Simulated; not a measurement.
# F4GeH3P: the cost of one run

All numbers below are computed with an electronic-structure code (RKS BLYP-D4/def2-SVP).

### Step 1. Starting point

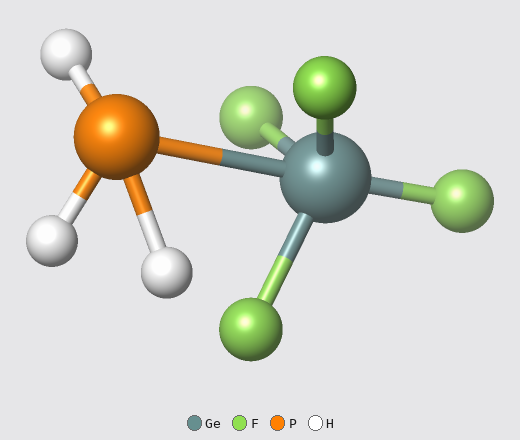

The starting structure, seen from a chosen angle (germanium teal, fluorine green, phosphorus orange, hydrogen white).

Structure file:

```xyz
9

Ge    0.0000    0.0000    0.0000
F     0.0000    0.0000    2.0300
F     1.5842    0.0000   -0.5594
F    -0.7913    1.3709   -0.5594
F    -0.7913   -1.3709   -0.5594
P    -2.4389    0.0000    0.8104
H    -3.2053   -0.8853    0.0071
H    -2.4887   -0.4268    2.1638
H    -1.1956    0.0000    1.9332
```

### Step 2. Pulling towards end A

Springs on the bonds that form and break draw the guess towards this end; the thresholds are loose.

File input.yaml:

```yaml
crystal:
  periodic: [false, false, false]
  atoms:
    - { symbol: Ge, position_ang: [0.0, 0.0, 0.0] }
    - { symbol: F, position_ang: [0.0, 0.0, 2.03] }
    - { symbol: F, position_ang: [1.5842, 0.0, -0.5594] }
    - { symbol: F, position_ang: [-0.7913, 1.3709, -0.5594] }
    - { symbol: F, position_ang: [-0.7913, -1.3709, -0.5594] }
    - { symbol: P, position_ang: [-2.4389, 0.0, 0.8104] }
    - { symbol: H, position_ang: [-3.2053, -0.8853, 0.0071] }
    - { symbol: H, position_ang: [-2.4887, -0.4268, 2.1638] }
    - { symbol: H, position_ang: [-1.1956, 0.0, 1.9332] }
basis:
  gaussian: { orbitals: def2-SVP }
hamiltonian:
  xc: blyp
  dispersion: d4
relax:
  f_tol: 0.15
  max_steps: 25
  restrain:
    - { distance: [0, 5], at: 3.47, k: 30.0 }
    - { distance: [8, 1], at: 2.12, k: 30.0 }
    - { distance: [0, 1], at: 1.68, k: 30.0 }
    - { distance: [8, 5], at: 1.42, k: 30.0 }
```

The run is started by

```bash
> dft run input.yaml --threads 4 --pin off --max-ram 5120MiB --backend cpu --events-out ev --progress --plain --runs-dir out
```

**Question.** How long does this run take on 4 threads of Arm Neoverse V2, shared host, and how much memory does it need?

About 15 s, with a peak of 0.18 GiB.
